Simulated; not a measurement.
Nudged elastic band, with input and output: HfH4ClO3F

System: HfH4ClO3F.
Method: RKS PBE/def2-SVP.

It belongs to a series of runs on one base structure; here: band between the two ends.

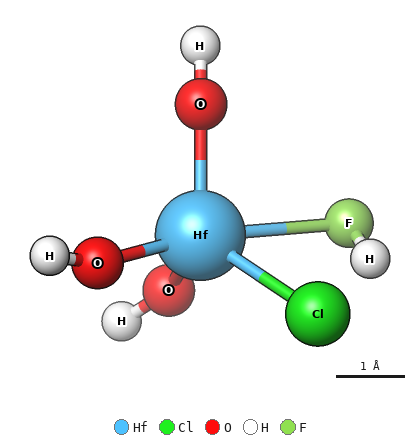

Figure 1. The input geometry (ball-and-stick view, seen at a tilt). Sticks mark near contacts. Bond lengths as drawn: Cl–Hf 2.51 Å, F–H 0.99 Å, F–Hf 2.40 Å, Hf–O 1.93 to 1.94 Å and H–O 0.97 Å.

### Input
```yaml
crystal:
  periodic: [false, false, false]
  atoms:
    - { symbol: Hf, position_ang: [0.02187, -0.011583, 0.206429] }
    - { symbol: Cl, position_ang: [0.079919, -0.043821, 2.716232] }
    - { symbol: O, position_ang: [1.708681, -0.240491, -0.72747] }
    - { symbol: H, position_ang: [2.225288, -0.832849, -1.292469] }
    - { symbol: O, position_ang: [-1.18516, 1.230478, -0.659165] }
    - { symbol: H, position_ang: [-1.424155, 1.921146, -1.291262] }
    - { symbol: O, position_ang: [-0.849993, -1.711895, -0.038164] }
    - { symbol: H, position_ang: [-1.542289, -2.363886, -0.205273] }
    - { symbol: F, position_ang: [1.057712, 1.956698, 1.110379] }
    - { symbol: H, position_ang: [0.884626, 1.567203, 1.998661] }
basis:
  gaussian: { orbitals: def2-SVP }
hamiltonian:
  xc: pbe
neb:
  order_check: false
  images: 5
  f_tol: 0.03
  max_iterations: 60
  final_atoms:
    - { symbol: Hf, position_ang: [-0.13552918, 0.39686976, -0.2130594] }
    - { symbol: Cl, position_ang: [1.43749756, -0.47646235, 3.15755159] }
    - { symbol: O, position_ang: [1.60865644, -0.12398246, -0.84857207] }
    - { symbol: H, position_ang: [2.45543848, -0.51477661, -1.09467111] }
    - { symbol: O, position_ang: [-1.03159458, 1.44575988, -1.56685868] }
    - { symbol: H, position_ang: [-1.50968911, 1.73023293, -2.35511175] }
    - { symbol: O, position_ang: [-1.22515463, -1.13003725, 0.23829997] }
    - { symbol: H, position_ang: [-1.56249384, -1.99194616, 0.51133683] }
    - { symbol: F, position_ang: [0.06594538, 1.55102207, 1.37603841] }
    - { symbol: H, position_ang: [0.87342248, 0.58432019, 2.61294421] }
  initial_path:
    images:
      - { positions_ang: [[0.02187, -0.011583, 0.206429], [0.079919, -0.043821, 2.716232], [1.708681, -0.240491, -0.72747], [2.225288, -0.832849, -1.292469], [-1.18516, 1.230478, -0.659165], [-1.424155, 1.921146, -1.291262], [-0.849993, -1.711895, -0.038164], [-1.542289, -2.363886, -0.205273], [1.057712, 1.956698, 1.110379], [0.884626, 1.567203, 1.998661]] }
      - { positions_ang: [[0.01420875, -0.0078682, 0.13793913], [0.0555912, -0.02491695, 2.76779371], [1.78876361, -0.16422521, -0.71623592], [2.23721927, -0.87710689, -1.13061746], [-1.11380266, 1.38346866, -0.67060304], [-1.59291956, 1.7679884, -1.16488592], [-0.89498928, -1.70415827, -0.25135937], [-1.50796774, -2.29222827, -0.10415763], [1.10647611, 1.90487611, 0.97629332], [0.8839193, 1.48517063, 1.97373117]] }
      - { positions_ang: [[0.00654751, -0.0041534, 0.06944925], [0.03126341, -0.0060129, 2.81935543], [1.86884622, -0.08795942, -0.70500184], [2.24915054, -0.92136478, -0.96876591], [-1.04244532, 1.53645933, -0.68204108], [-1.76168412, 1.6148308, -1.03850983], [-0.93998556, -1.69642155, -0.46455475], [-1.47364648, -2.22057055, -0.00304226], [1.15524021, 1.85305421, 0.84220765], [0.8832126, 1.40313825, 1.94880134]] }
      - { positions_ang: [[-0.00111374, -0.0004386, 0.00095938], [0.00693561, 0.01289115, 2.87091714], [1.94892883, -0.01169363, -0.69376776], [2.26108181, -0.96562267, -0.80691437], [-0.97108797, 1.68944999, -0.69347911], [-1.93044868, 1.46167319, -0.91213375], [-0.98498184, -1.68868482, -0.67775012], [-1.43932522, -2.14891282, 0.09807311], [1.20400432, 1.80123232, 0.70812197], [0.8825059, 1.32110588, 1.92387151]] }
      - { positions_ang: [[-0.04591889, 0.13199752, -0.07038021], [0.48378959, -0.15022668, 2.96646195], [1.8355047, -0.04912324, -0.7453692], [2.32586736, -0.81534065, -0.90283328], [-0.99125684, 1.60821996, -0.98460564], [-1.79019549, 1.55119311, -1.39312641], [-1.06503944, -1.50246896, -0.37240009], [-1.48038143, -2.0965906, 0.23582768], [0.82465134, 1.7178289, 0.93076078], [0.87947809, 1.07551065, 2.15356241]] }
      - { positions_ang: [[-0.09072404, 0.26443364, -0.14171981], [0.96064358, -0.31334452, 3.06200677], [1.72208057, -0.08655285, -0.79697063], [2.39065292, -0.66505863, -0.9987522], [-1.01142571, 1.52698992, -1.27573216], [-1.6499423, 1.64071302, -1.87411908], [-1.14509703, -1.3162531, -0.06705006], [-1.52143763, -2.04426838, 0.37358226], [0.44529836, 1.63442549, 1.1533996], [0.87645029, 0.82991542, 2.38325331]] }
      - { positions_ang: [[-0.13552918, 0.39686976, -0.2130594], [1.43749756, -0.47646235, 3.15755159], [1.60865644, -0.12398246, -0.84857207], [2.45543848, -0.51477661, -1.09467111], [-1.03159458, 1.44575988, -1.56685868], [-1.50968911, 1.73023293, -2.35511175], [-1.22515463, -1.13003725, 0.23829997], [-1.56249384, -1.99194616, 0.51133683], [0.06594538, 1.55102207, 1.37603841], [0.87342248, 0.58432019, 2.61294421]] }
```

Hardware: 4 threads of Arm Neoverse V1, 24 GiB of memory available, shared host.

Launch command:
```bash
dft run input.yaml --threads 4 --pin off --max-ram 5120MiB --backend cpu --events-out ev --progress --plain --runs-dir out
```

### The program's output
```
Engine: dft, aarch64-unknown-linux-gnu
Functional definition: PBE
  parameter kappa = 0.804
  parameter beta = 0.06672455060314922
  exchange = pbe_x(kappa = kappa, mu = beta*pi^2/3)
  correlation = pbe_c(beta = beta)
1318 factors; their error is unknown
mean field evaluation 1: about -22717.3497 eV, gradient 1.0e2 eV
mean field evaluation 2: about -22470.9079 eV, gradient 3.2e2 eV
mean field evaluation 4: about -22735.3769 eV, gradient 2.1e1 eV
mean field evaluation 8: about -22736.1746 eV, gradient 2.4e-1 eV
mean field evaluation 16: about -22736.0922 eV, gradient 1.7e-3 eV
mean field -22736.09217194 eV, -835.5359762421 hartree, gradient 5.0e-5 eV, S^2 0.000000; 0 other end points of the search recorded, 0 dependent functions left out
the calculation of the forces begins
reference -22736.09225538 eV, -835.5359793084 hartree; 33, 33 occupied and 93, 93 virtual orbitals, 1318 factors
1318 factors; their error is unknown
mean field evaluation 32: about -22736.0821 eV, gradient 9.2e-2 eV
mean field -22736.08209981 eV, -835.5356060982 hartree, gradient 4.4e-5 eV, S^2 0.000000; 0 other end points of the search recorded, 0 dependent functions left out
[... from here on the field's lines of each further geometry are left out, up to the last ...]
NEB iter   1: max|band force component| = 1.364e1 eV/Å  barrier→ = 2.5407 eV  barrier← = 2.5306 eV  Δτ_max = 0.2000 Å  (214 SCF iters)
NEB iter   2: max|band force component| = 2.740e0 eV/Å  barrier→ = 1.4092 eV  barrier← = 1.3991 eV  Δτ_max = 0.1992 Å  (176 SCF iters)
NEB iter   3: max|band force component| = 1.696e0 eV/Å  barrier→ = 0.8400 eV  barrier← = 0.8299 eV  Δτ_max = 0.1990 Å  (178 SCF iters)
NEB iter   4: max|band force component| = 1.547e0 eV/Å  barrier→ = 0.5292 eV  barrier← = 0.5192 eV  Δτ_max = 0.1979 Å  (174 SCF iters)
NEB iter   5: max|band force component| = 8.703e-1 eV/Å  barrier→ = 0.3540 eV  barrier← = 0.3439 eV  Δτ_max = 0.1952 Å  (160 SCF iters)
NEB iter   6: max|band force component| = 2.605e-1 eV/Å  barrier→ = 0.2436 eV  barrier← = 0.2335 eV  CI = image 3  Δτ_max = 0.1427 Å  (168 SCF iters)
NEB iter   7: max|band force component| = 2.520e-1 eV/Å  barrier→ = 0.2246 eV  barrier← = 0.2145 eV  CI = image 3  Δτ_max = 0.0711 Å  (155 SCF iters)
NEB iter   8: max|band force component| = 1.143e-1 eV/Å  barrier→ = 0.2025 eV  barrier← = 0.1924 eV  CI = image 3  Δτ_max = 0.1435 Å  (148 SCF iters)
NEB iter   9: max|band force component| = 2.526e-1 eV/Å  barrier→ = 0.1852 eV  barrier← = 0.1751 eV  CI = image 3  Δτ_max = 0.0718 Å  (158 SCF iters)
NEB iter  10: max|band force component| = 1.392e-1 eV/Å  barrier→ = 0.1783 eV  barrier← = 0.1682 eV  CI = image 3  Δτ_max = 0.0719 Å  (156 SCF iters)
NEB iter  11: max|band force component| = 1.483e-1 eV/Å  barrier→ = 0.1763 eV  barrier← = 0.1662 eV  CI = image 3  Δτ_max = 0.0360 Å  (148 SCF iters)
NEB iter  12: max|band force component| = 6.186e-1 eV/Å  barrier→ = 0.1746 eV  barrier← = 0.1645 eV  CI = image 3  Δτ_max = 0.0178 Å  (151 SCF iters)
NEB iter  13: max|band force component| = 7.370e-2 eV/Å  barrier→ = 0.1737 eV  barrier← = 0.1636 eV  CI = image 3  Δτ_max = 0.0356 Å  (152 SCF iters)
NEB iter  14: max|band force component| = 1.286e-1 eV/Å  barrier→ = 0.1709 eV  barrier← = 0.1609 eV  CI = image 3  Δτ_max = 0.0179 Å  (150 SCF iters)
NEB iter  15: max|band force component| = 5.634e-2 eV/Å  barrier→ = 0.1702 eV  barrier← = 0.1601 eV  CI = image 3  Δτ_max = 0.0178 Å  (153 SCF iters)
NEB iter  16: max|band force component| = 4.882e-2 eV/Å  barrier→ = 0.1695 eV  barrier← = 0.1594 eV  CI = image 3  Δτ_max = 0.0178 Å  (152 SCF iters)
NEB iter  17: max|band force component| = 4.037e-2 eV/Å  barrier→ = 0.1690 eV  barrier← = 0.1589 eV  CI = image 3  Δτ_max = 0.0178 Å  (154 SCF iters)
NEB iter  18: max|band force component| = 6.258e-2 eV/Å  barrier→ = 0.1685 eV  barrier← = 0.1584 eV  CI = image 3  Δτ_max = 0.0089 Å  (154 SCF iters)
NEB iter  19: max|band force component| = 3.088e-2 eV/Å  barrier→ = 0.1683 eV  barrier← = 0.1582 eV  CI = image 3  Δτ_max = 0.0179 Å  (158 SCF iters)
NEB iter  20: max|band force component| = 3.744e-2 eV/Å  barrier→ = 0.1679 eV  barrier← = 0.1578 eV  CI = image 3  Δτ_max = 0.0089 Å  (155 SCF iters)
NEB iter  21: max|band force component| = 2.416e-2 eV/Å  barrier→ = 0.1676 eV  barrier← = 0.1576 eV  CI = image 3  Δτ_max = 0.0089 Å  (158 SCF iters)
the calculation of the forces begins
reference -22736.06418724 eV, -835.5349478234 hartree; 33, 33 occupied and 93, 93 virtual orbitals, 1318 factors
1318 factors; their error is unknown
mean field evaluation 960: about -22735.9248 eV, gradient 1.0e-5 eV
mean field -22735.92479439 eV, -835.5298252303 hartree, gradient 1.0e-5 eV, S^2 0.000000; 1 other end points of the search recorded, 0 dependent functions left out
the calculation of the forces begins
reference -22735.92487597 eV, -835.5298282283 hartree; 33, 33 occupied and 93, 93 virtual orbitals, 1318 factors
NEB iter  22: max|band force component| = 2.239e-2 eV/Å  barrier→ = 0.1674 eV  barrier← = 0.1573 eV  CI = image 3  Δτ_max = 0.0000 Å  (185 SCF iters)
```

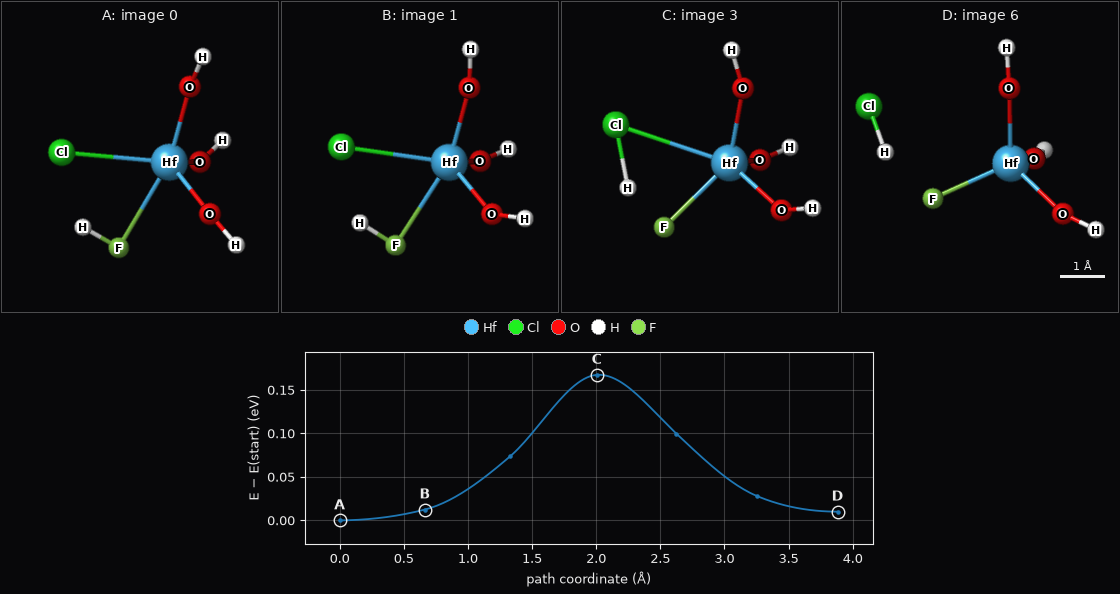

Figure 2. Images of the last band (counted from 0; ball-and-stick, seen at a tilt) above the energy along the path; the line is a cubic interpolation that uses the forces. The highest image is number 3, 0.167 eV above the start and 0.157 eV above the end (the climbing image); the end lies 0.010 eV above the start. The path is 3.88 Å long. The band converged in 22 iterations.

```
Total energy: -22735.92487597 eV, -835.5298282283 hartree
Atom 0 at     0.111826     0.278575     0.077690 Å, force     0.004272    -0.011767    -0.007686 eV/Å
Atom 1 at     0.573540    -0.366409     2.749094 Å, force     0.002746    -0.019031     0.002470 eV/Å
Atom 2 at     1.760257    -0.238499    -0.787577 Å, force    -0.011333    -0.008747    -0.000749 eV/Å
Atom 3 at     2.209247    -0.725125    -1.492604 Å, force     0.004860     0.006216     0.002668 eV/Å
Atom 4 at    -0.851533     1.436581    -1.147872 Å, force     0.001154    -0.003439    -0.000330 eV/Å
Atom 5 at    -1.577074     1.446582    -1.788742 Å, force     0.001450     0.002997     0.000827 eV/Å
Atom 6 at    -1.064193    -1.259491     0.070016 Å, force    -0.001359     0.004570     0.006664 eV/Å
Atom 7 at    -1.496726    -2.023943     0.472728 Å, force     0.000253    -0.000680    -0.004182 eV/Å
Atom 8 at     0.605457     1.879669     1.370018 Å, force    -0.000624    -0.001153     0.019472 eV/Å
Atom 9 at     0.705698     1.043058     2.295147 Å, force    -0.001419     0.031034    -0.019156 eV/Å
Dipole moment:    -0.254289    -0.360367    -0.384291 e Å
this run last wrote the band of iteration 22 to [file]; this run last wrote the band within `neb.f_tol` of iteration 21 to [file]
```

### The last band as extended XYZ (Å, eV, eV/Å)
```
10
Properties=species:S:1:pos:R:3:forces:R:3 image=0 energy=-22736.09217
Hf    0.0219   -0.0116    0.2064    0.0034   0.0019  -0.0264
Cl    0.0799   -0.0438    2.7162   -0.0073  -0.0134   0.0169
O     1.7087   -0.2405   -0.7275   -0.0004  -0.0052   0.0021
H     2.2253   -0.8328   -1.2925   -0.0075   0.0025   0.0044
O    -1.1852    1.2305   -0.6592    0.0006   0.0010   0.0059
H    -1.4242    1.9211   -1.2913    0.0033  -0.0024   0.0033
O    -0.8500   -1.7119   -0.0382   -0.0060  -0.0080  -0.0011
H    -1.5423   -2.3639   -0.2053    0.0082   0.0054   0.0005
F     1.0577    1.9567    1.1104   -0.0018   0.0019   0.0006
H     0.8846    1.5672    1.9987    0.0075   0.0163  -0.0062
10
Properties=species:S:1:pos:R:3:forces:R:3 image=1 energy=-22736.07964
Hf    0.0603    0.0750    0.1878    0.0098   0.0145  -0.0023
Cl    0.0614   -0.1200    2.7101   -0.0204   0.0130   0.0122
O     1.7319   -0.3019   -0.7137   -0.0057  -0.0099   0.0011
H     2.2498   -0.7255   -1.4111    0.0016   0.0032   0.0071
O    -0.9984    1.4110   -0.7450   -0.0074  -0.0014   0.0127
H    -1.6469    1.5793   -1.4428   -0.0019   0.0065   0.0160
O    -0.9792   -1.5187   -0.0834   -0.0014  -0.0251   0.0086
H    -1.5133   -2.3187   -0.0103    0.0052  -0.0044  -0.0272
F     1.1000    1.9141    1.2280    0.0175   0.0044  -0.0141
H     0.9109    1.4764    2.0984    0.0027  -0.0007  -0.0141
10
Properties=species:S:1:pos:R:3:forces:R:3 image=2 energy=-22736.01813
Hf    0.1015    0.1479    0.1439    0.0038  -0.0241   0.0120
Cl    0.3124   -0.3026    2.6846   -0.0488   0.0141  -0.0124
O     1.7465   -0.2799   -0.7780   -0.0158  -0.0125   0.0032
H     2.1977   -0.7398   -1.4993    0.0073   0.0012   0.0072
O    -0.9145    1.4355   -0.9068   -0.0111  -0.0054   0.0468
H    -1.5783    1.5085   -1.6079    0.0009   0.0124   0.0370
O    -1.0196   -1.4099   -0.0351    0.0092  -0.0334  -0.0195
H    -1.5308   -2.1537    0.3096   -0.0049  -0.0281  -0.0373
F     0.8556    1.9353    1.3391    0.0513   0.0178  -0.0190
H     0.8061    1.3297    2.1678    0.0080   0.0580  -0.0179
10
Properties=species:S:1:pos:R:3:forces:R:3 image=3 energy=-22735.92479
Hf    0.1118    0.2786    0.0777    0.0043  -0.0118  -0.0077
Cl    0.5735   -0.3664    2.7491    0.0027  -0.0190   0.0025
O     1.7603   -0.2385   -0.7876   -0.0113  -0.0087  -0.0007
H     2.2092   -0.7251   -1.4926    0.0049   0.0062   0.0027
O    -0.8515    1.4366   -1.1479    0.0012  -0.0034  -0.0003
H    -1.5771    1.4466   -1.7887    0.0014   0.0030   0.0008
O    -1.0642   -1.2595    0.0700   -0.0014   0.0046   0.0067
H    -1.4967   -2.0239    0.4727    0.0003  -0.0007  -0.0042
F     0.6055    1.8797    1.3700   -0.0006  -0.0012   0.0195
H     0.7057    1.0431    2.2951   -0.0014   0.0310  -0.0192
10
Properties=species:S:1:pos:R:3:forces:R:3 image=4 energy=-22735.99223
Hf    0.0673    0.3756   -0.0289   -0.0110   0.0232  -0.0329
Cl    0.8298   -0.4772    2.8710    0.0620  -0.0276   0.0304
O     1.7324   -0.2338   -0.8002   -0.0090  -0.0019  -0.0019
H     2.2940   -0.6504   -1.4663    0.0234   0.0155   0.0098
O    -0.8373    1.4575   -1.3624   -0.0032  -0.0112  -0.0480
H    -1.6175    1.4159   -1.9346    0.0000  -0.0005  -0.0370
O    -1.1613   -1.1062    0.1887   -0.0257   0.0365   0.0319
H    -1.4978   -1.9464    0.5260   -0.0026   0.0203   0.0123
F     0.4182    1.8191    1.3360   -0.0434  -0.0093  -0.0062
H     0.7488    0.8168    2.4887    0.0096  -0.0449   0.0415
10
Properties=species:S:1:pos:R:3:forces:R:3 image=5 energy=-22736.06411
Hf   -0.0219    0.4189   -0.1625   -0.0133   0.0035  -0.0091
Cl    1.0889   -0.5550    3.0746    0.0342  -0.0071   0.0241
O     1.6822   -0.1927   -0.8305   -0.0087  -0.0036  -0.0064
H     2.4339   -0.5460   -1.3207    0.0140   0.0113   0.0168
O    -0.9015    1.4618   -1.5382   -0.0035   0.0041  -0.0227
H    -1.6356    1.5419   -2.1621   -0.0051   0.0119  -0.0277
O    -1.2096   -1.0477    0.2550   -0.0091   0.0041   0.0035
H    -1.4583   -1.9322    0.5539   -0.0015   0.0100   0.0139
F     0.2277    1.6818    1.3472   -0.0111  -0.0156  -0.0023
H     0.7708    0.6403    2.6013    0.0041  -0.0185   0.0100
10
Properties=species:S:1:pos:R:3:forces:R:3 image=6 energy=-22736.08210
Hf   -0.1355    0.3969   -0.2131   -0.0065   0.0002  -0.0117
Cl    1.4375   -0.4765    3.1576   -0.0004   0.0029  -0.0059
O     1.6087   -0.1240   -0.8486    0.0050  -0.0018  -0.0002
H     2.4554   -0.5148   -1.0947   -0.0050   0.0016   0.0028
O    -1.0316    1.4458   -1.5669   -0.0048   0.0013  -0.0004
H    -1.5097    1.7302   -2.3551    0.0061  -0.0025   0.0050
O    -1.2252   -1.1300    0.2383    0.0005  -0.0051   0.0051
H    -1.5625   -1.9919    0.5113    0.0022   0.0058  -0.0032
F     0.0659    1.5510    1.3760    0.0056  -0.0036   0.0025
H     0.8734    0.5843    2.6129   -0.0027   0.0013   0.0061
```

### Key numbers

```tsv
quantity	value
outcome	converged
highest image above the start	0.167 eV
highest image above the end	0.157 eV
wall time	3 min (CPU time 11 min)
peak memory	0.19 GiB
```

### Remarks

Whether the highest image is a saddle point, and of what order, was not checked.
